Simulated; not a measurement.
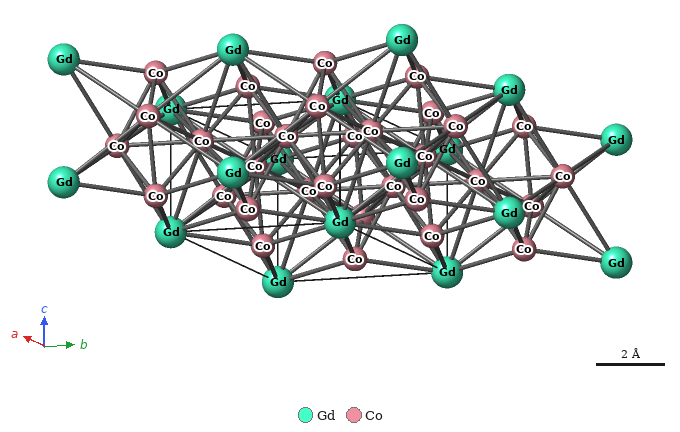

Figure 1. The structure as given in the input (ball-and-stick view of the cell of the calculation, repeated 2 × 2 × 1, seen at an oblique angle). An atom can appear more than once, as a periodic image.

# Run report: GdCo5, single-point calculation (part 1 of 2)

GdCo5 (6 atoms in the cell), computed with DFT PBE, scalar-relativistic, plane waves, PAW, spin-polarised.

The structure was built on a prototype by a generator; it need not be a known phase. Figures and captions count atoms from 1; the log counts them from 0 in places.

### Input file
```yaml
crystal:
  lattice:
    - [5.03591513, 0.0, 0.0]
    - [-2.51795757, 4.36123044, 0.0]
    - [0.0, 0.0, 3.89736041]
  atoms:
    - { symbol: Gd, position: [0.0, 0.0, 0.0], spin: 7.0 }
    - { symbol: Co, position: [0.3333333333, 0.6666666667, 0.0], spin: 1.5 }
    - { symbol: Co, position: [0.6666666667, 0.3333333333, 0.0], spin: 1.5 }
    - { symbol: Co, position: [0.5, 0.0, 0.5], spin: 1.5 }
    - { symbol: Co, position: [0.5, 0.5, 0.5], spin: 1.5 }
    - { symbol: Co, position: [0.0, 0.5, 0.5], spin: 1.5 }
basis:
  ecutwfc: 420
kpoints:
  mp_grid: { grid: [6, 6, 6] }
hamiltonian:
  xc: pbe
scf:
  occupations: { method: gaussian, width: 0.1 }
  lower_state_search: "off"
output:
  forces: true
  stress: true
  eigenvalues: true
  populations: true
  hubbard: { sites: [{ species: Gd, l: f }] }
magnetization:
  spin_polarized: true
```

Hardware: 8 threads of Intel Xeon (Granite Rapids), 32 GiB of memory available, shared host.

Command:
```bash
dft run input.yaml --threads 8 --pin off --max-ram 14336MiB --backend cpu --events-out ev --progress --plain --runs-dir out
```

### Log
```
Gd: projections on atomic orbitals take those of the free atom [Kr 4d10] 4f7 5s2 5p6 5d1 6s2, of charge +0.00 (hamiltonian.pseudopotentials.projection_atoms); the dataset's partial waves leave at most 2.5e-4 of an orbital's norm unspanned inside its sphere
Engine: dft, x86_64-unknown-linux-gnu
Pseudopotentials: kind: paw
Pseudopotential: Gd, paw, valence charge 18, recommended cutoff 420 eV (normal), Gd.paw
Pseudopotential: Co, paw, valence charge 17, recommended cutoff 420 eV (normal), Co.paw
Functional definition: PBE
  parameter kappa = 0.804
  parameter beta = 0.06672455060314922
  exchange = pbe_x(kappa = kappa, mu = beta*pi^2/3)
  correlation = pbe_c(beta = beta)
Crystal: 6 atoms, lattice volume = 85.597 Å³
Basis set: ecut = 420 eV, 1687 PW (Γ), exchange–correlation on 72×72×54 points (8 copies of the dense FFT grid, shifted against one another)
Bands: 71, of which v1, the nominal top of the filled ones, is band 52 counted from 1 (51 counted from 0)
Symmetry: 24 space group operations
Space group: P6/mmm (ITA 191), of the structure as read, at distance tolerance 4.4e-5 Å
Magnetic group: BNS 191.233 (UNI 1463), of the structure as read, at distance tolerance 4.4e-5 Å
k-points: 28 of 216
Non-local potential: Gd, projectors of the file, l = 0: 3, l = 1: 2, l = 2: 2, l = 3: 3
Non-local potential: Co, projectors of the file, l = 0: 3, l = 1: 2, l = 2: 3, l = 3: 1
PAW form: soft (Blöchl's): semilocal exchange-correlation on the pseudo side does not see the compensation charge
PAW one-centre angular grid: Gd, 590 points (default); XC on 64 Gauss nodes
PAW one-centre angular grid: Co, 590 points (default); XC on 64 Gauss nodes
Initial density: superposition of atomic densities (chi_scale 0.1, normalization cell, long waves kept (reshape's long-wave potential 0.00 eV rms))
Starting moments: Σ|m| = 14.5 μB on 6 of 6 sites
Initial wavefunctions: pseudopotential atomic-orbital guess
Functional: x = pbe(κ = 0.804, μ = 0.2195149727645171), c = pbe(β = 0.06672455060314922)
SCF iter   1: F=—  HF=-34960.848924 eV  |F-HF|=—  |Δ(HF+E_count)|=         —  Δρ=1.58e-1 (↑1.58e-1 ↓1.50e-1)  dr2=1.47e1  dr2_m=1.43e1  M=14.076 μB ∫|m|=14.100 μB  β_m=1.00  ethr=3.10e-3  ⟨swp⟩=5.2  Hψ=13729  notcnv=0  defer=59
preconditioner: auto → Kerker (q_TF=auto, 2.814 Å⁻¹)  [metal: Δε(μ)=0.010 eV  Ē_g=7.789 eV  σ=0.100 eV  W_gap=0.06  n_scr=26 (ndim 8)  ℏωp=31.3 eV  f_vac=0.000  D(μ)=14.52/eV (n_scr^D=264)]
spin=Collinear: Kerker preconditioning applied to the charge; magnetization (m = ρ↑ − ρ↓) channel mixes plain (no charge-response kernel on spin).
SCF iter   2: F=—  HF=-34959.971748 eV  |F-HF|=—  |Δ(HF+E_count)|=   8.77e-1  Δρ=1.23e-1 (↑3.53e-2 ↓1.23e-1)  dr2=1.20e1  dr2_m=3.34e0  M=13.894 μB ∫|m|=14.269 μB  β_m=0.30  ethr=3.10e-3  ⟨swp⟩=3.6  Hψ=8330  notcnv=0  defer=327
SCF iter   3: F=—  HF=-34961.731846 eV  |F-HF|=—  |Δ(HF+E_count)|=    1.76e0  Δρ=1.08e-1 (↑3.40e-2 ↓1.08e-1)  dr2=1.09e1  dr2_m=2.23e0  M=13.921 μB ∫|m|=14.354 μB  β_m=0.30  ethr=3.10e-3  ⟨swp⟩=2.6  Hψ=6475  notcnv=0  defer=350
SCF iter   4: F=—  HF=-34962.406330 eV  |F-HF|=—  |Δ(HF+E_count)|=   6.74e-1  Δρ=3.85e-2 (↑2.07e-2 ↓3.85e-2)  dr2=7.98e-1  dr2_m=6.13e-1  M=14.033 μB ∫|m|=14.563 μB  β_m=1.00  ethr=3.10e-3  ⟨swp⟩=2.0  Hψ=5181  notcnv=0  defer=364
SCF iter   5: F=—  HF=-34963.132015 eV  |F-HF|=—  |Δ(HF+E_count)|=   7.26e-1  Δρ=1.27e-1 (↑1.82e-2 ↓1.27e-1)  dr2=1.68e1  dr2_m=2.47e0  M=13.874 μB ∫|m|=14.593 μB  β_m=0.30  ethr=7.75e-4  ⟨swp⟩=3.3  Hψ=7911  notcnv=0  defer=364
SCF iter   6: F=—  HF=-34963.025361 eV  |F-HF|=—  |Δ(HF+E_count)|=   1.07e-1  Δρ=2.78e-2 (↑1.04e-2 ↓2.78e-2)  dr2=7.15e-1  dr2_m=2.32e-1  M=14.071 μB ∫|m|=14.816 μB  β_m=0.30  ethr=7.75e-4  ⟨swp⟩=3.7  Hψ=7947  notcnv=0  defer=366
SCF iter   7: F=—  HF=-34963.241076 eV  |F-HF|=—  |Δ(HF+E_count)|=   2.16e-1  Δρ=2.75e-2 (↑9.71e-3 ↓2.75e-2)  dr2=6.85e-1  dr2_m=1.81e-1  M=14.064 μB ∫|m|=14.818 μB  β_m=0.30  ethr=6.94e-4  ⟨swp⟩=2.3  Hψ=6451  notcnv=0  defer=358
SCF iter   8: F=—  HF=-34963.297034 eV  |F-HF|=—  |Δ(HF+E_count)|=   5.60e-2  Δρ=1.38e-2 (↑6.64e-3 ↓1.38e-2)  dr2=1.79e-1  dr2_m=6.37e-2  M=14.129 μB ∫|m|=14.899 μB  β_m=1.00  ethr=6.65e-4  ⟨swp⟩=2.0  Hψ=4181  notcnv=0  defer=358
SCF iter   9: F=—  HF=-34963.279844 eV  |F-HF|=—  |Δ(HF+E_count)|=   1.72e-2  Δρ=5.63e-3 (↑2.64e-3 ↓5.63e-3)  dr2=2.42e-2  dr2_m=7.64e-3  M=14.186 μB ∫|m|=15.001 μB  β_m=0.30  ethr=1.74e-4  ⟨swp⟩=2.0  Hψ=6272  notcnv=0  defer=358
SCF iter  10: F=—  HF=-34963.331587 eV  |F-HF|=—  |Δ(HF+E_count)|=   5.17e-2  Δρ=6.00e-3 (↑3.13e-3 ↓6.00e-3)  dr2=4.26e-2  dr2_m=7.93e-3  M=14.192 μB ∫|m|=15.020 μB  β_m=0.30  ethr=2.35e-5  ⟨swp⟩=2.0  Hψ=5036  notcnv=0  defer=358
Mixer restart at iter 10: flushing history
spin-set hold released at iteration 10 (site moments contracting): the magnetisation degrees of freedom join the quasi-Newton model from the next iteration; the mixer history was flushed
SCF iter  11: F=—  HF=-34963.357583 eV  |F-HF|=—  |Δ(HF+E_count)|=   2.60e-2  Δρ=1.27e-2 (↑3.19e-3 ↓1.27e-2)  dr2=1.51e-1  dr2_m=2.56e-2  M=14.241 μB ∫|m|=15.078 μB  β_m=0.41  ethr=2.35e-5  ⟨swp⟩=2.0  Hψ=5684  notcnv=0  defer=358
SCF iter  12: F=—  HF=-34963.421310 eV  |F-HF|=—  |Δ(HF+E_count)|=   6.37e-2  Δρ=4.03e-2 (↑8.04e-3 ↓4.03e-2)  dr2=1.68e0  dr2_m=2.08e-1  M=14.156 μB ∫|m|=15.026 μB  β_m=0.10  ethr=2.35e-5  ⟨swp⟩=2.0  Hψ=7845  notcnv=0  defer=358  recentre
SCF iter  13: F=—  HF=-34963.368476 eV  |F-HF|=—  |Δ(HF+E_count)|=   5.28e-2  Δρ=2.98e-3 (↑2.09e-3 ↓2.98e-3)  dr2=2.83e-3  dr2_m=4.53e-3  M=14.231 μB ∫|m|=15.086 μB  β_m=0.23  ethr=2.35e-5  ⟨swp⟩=2.1  Hψ=7316  notcnv=0  defer=362
SCF iter  14: F=—  HF=-34963.379753 eV  |F-HF|=—  |Δ(HF+E_count)|=   1.13e-2  Δρ=1.67e-3 (↑1.67e-3 ↓1.43e-3)  dr2=2.96e-4  dr2_m=1.75e-3  M=14.266 μB ∫|m|=15.150 μB  β_m=0.43  ethr=2.75e-6  ⟨swp⟩=2.0  Hψ=6442  notcnv=0  defer=360
SCF iter  15: F=—  HF=-34963.380088 eV  |F-HF|=—  |Δ(HF+E_count)|=   3.35e-4  Δρ=1.10e-3 (↑1.10e-3 ↓1.01e-3)  dr2=2.88e-4  dr2_m=7.62e-4  M=14.273 μB ∫|m|=15.166 μB  β_m=0.61  ethr=2.87e-7  ⟨swp⟩=2.0  Hψ=5775  notcnv=0  defer=360
SCF iter  16: F=—  HF=-34963.380346 eV  |F-HF|=—  |Δ(HF+E_count)|=   2.58e-4  Δρ=5.94e-4 (↑1.37e-4 ↓5.94e-4)  dr2=3.36e-4  dr2_m=6.26e-5  M=14.286 μB ∫|m|=15.194 μB  β_m=0.81  ethr=2.79e-7  ⟨swp⟩=2.1  Hψ=6222  notcnv=0  defer=360
SCF iter  17: F=—  HF=-34963.380339 eV  |F-HF|=—  |Δ(HF+E_count)|=   7.14e-6  Δρ=3.97e-4 (↑9.41e-5 ↓3.97e-4)  dr2=1.81e-4  dr2_m=2.02e-5  M=14.289 μB ∫|m|=15.199 μB  β_m=0.74  ethr=2.79e-7  ⟨swp⟩=1.0  Hψ=3614  notcnv=0  defer=360
SCF iter  18: F=—  HF=-34963.380339 eV  |F-HF|=—  |Δ(HF+E_count)|=   3.55e-7  Δρ=9.55e-5 (↑6.58e-5 ↓9.55e-5)  dr2=1.59e-5  dr2_m=3.44e-7  M=14.290 μB ∫|m|=15.200 μB  β_m=0.69  ethr=1.75e-7  ⟨swp⟩=1.1  Hψ=3618  notcnv=0  defer=360
SCF iter  19: F=—  HF=-34963.380338 eV  |F-HF|=—  |Δ(HF+E_count)|=   1.19e-6  Δρ=7.99e-5 (↑1.61e-5 ↓7.99e-5)  dr2=4.76e-6  dr2_m=1.08e-6  M=14.290 μB ∫|m|=15.200 μB  β_m=0.65  ethr=1.54e-8  ⟨swp⟩=2.0  Hψ=5704  notcnv=0  defer=360
SCF iter  20: F=—  HF=-34963.380338 eV  |F-HF|=—  |Δ(HF+E_count)|=   7.89e-8  Δρ=5.75e-5 (↑1.36e-5 ↓5.75e-5)  dr2=3.06e-6  dr2_m=4.86e-7  M=14.290 μB ∫|m|=15.200 μB  β_m=0.82  ethr=4.62e-9  ⟨swp⟩=1.1  Hψ=3639  notcnv=0  defer=360
SCF iter  21: F=—  HF=-34963.380338 eV  |F-HF|=—  |Δ(HF+E_count)|=   1.27e-7  Δρ=7.76e-5 (↑1.92e-5 ↓7.76e-5)  dr2=6.56e-6  dr2_m=7.58e-7  M=14.290 μB ∫|m|=15.200 μB  β_m=0.55  ethr=2.97e-9  ⟨swp⟩=2.0  Hψ=4747  notcnv=0  defer=360
SCF iter  22: F=—  HF=-34963.380338 eV  |F-HF|=—  |Δ(HF+E_count)|=   1.58e-7  Δρ=4.22e-5 (↑1.02e-5 ↓4.22e-5)  dr2=1.96e-6  dr2_m=2.22e-7  M=14.290 μB ∫|m|=15.200 μB  β_m=0.78  ethr=2.97e-9  ⟨swp⟩=1.0  Hψ=3629  notcnv=0  defer=360
iter 23 met the thresholds in force, and the SCF goes on: an eigenvalue changes by 0.76 meV, over its tolerance of 0.50 meV (output.eigenvalues, Limitations)
SCF iter  23: F=-34963.380338 eV  HF=-34963.380338 eV  |F-HF|=3.59e-8  |Δ(HF+E_count)|=   5.59e-8  Δρ=5.67e-6 (↑1.48e-6 ↓5.67e-6)  dr2=3.87e-8  dr2_m=3.79e-9  M=14.290 μB ∫|m|=15.200 μB  β_m=0.81  ethr=9.71e-11  ⟨swp⟩=9.4  Hψ=16714  notcnv=0
SCF iter  24: F=-34963.380338 eV  HF=-34963.380338 eV  |F-HF|=3.97e-9  |Δ(HF+E_count)|=  4.07e-10  Δρ=1.46e-6 (↑1.08e-6 ↓1.46e-6)  dr2=4.21e-9  dr2_m=1.77e-10  M=14.290 μB ∫|m|=15.200 μB  ethr=3.75e-11  ⟨swp⟩=2.1  Hψ=9856  notcnv=0
SCF 1 converged in 24 iterations: F = -34963.380338 eV  dr2 = 4.21e-9
  greatest PAW one-centre occupation: 1.001 electrons in one spin orbital (limit 2), on the Co atom at site 2 (counted from 0), in its partial waves of l = 1
```

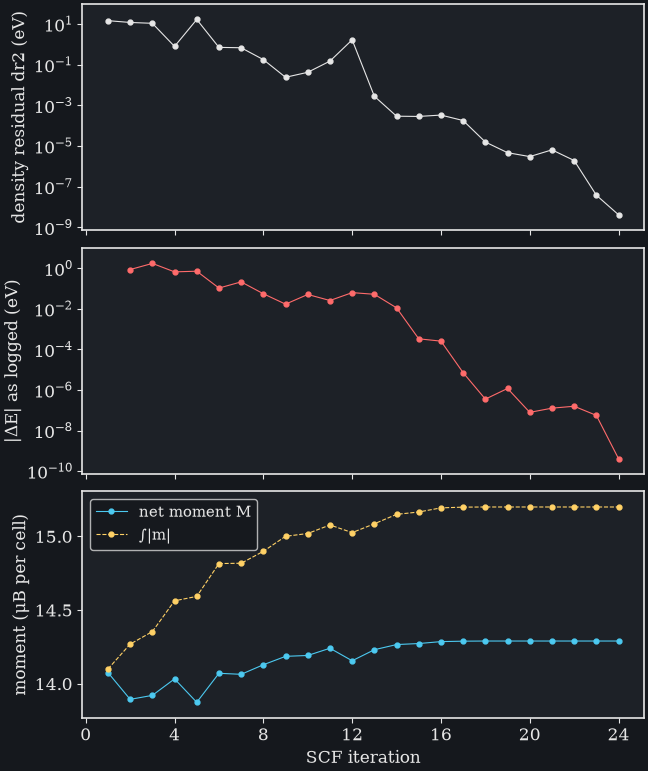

Figure 2. Convergence of the self-consistent field: density residual dr2, size of the energy change and magnetic moment against the SCF iteration. The residual falls unevenly and jumps up by a factor of two or more 4 times on the way down. The net moment goes from 14.1 to 14.3 μB per cell.

Cost: the PBE single point behind this (6 atoms in its input) took 4.4 s on 8 threads of Intel Xeon 6975P-C (Granite Rapids). The machine was shared with other jobs. The program was a development build.
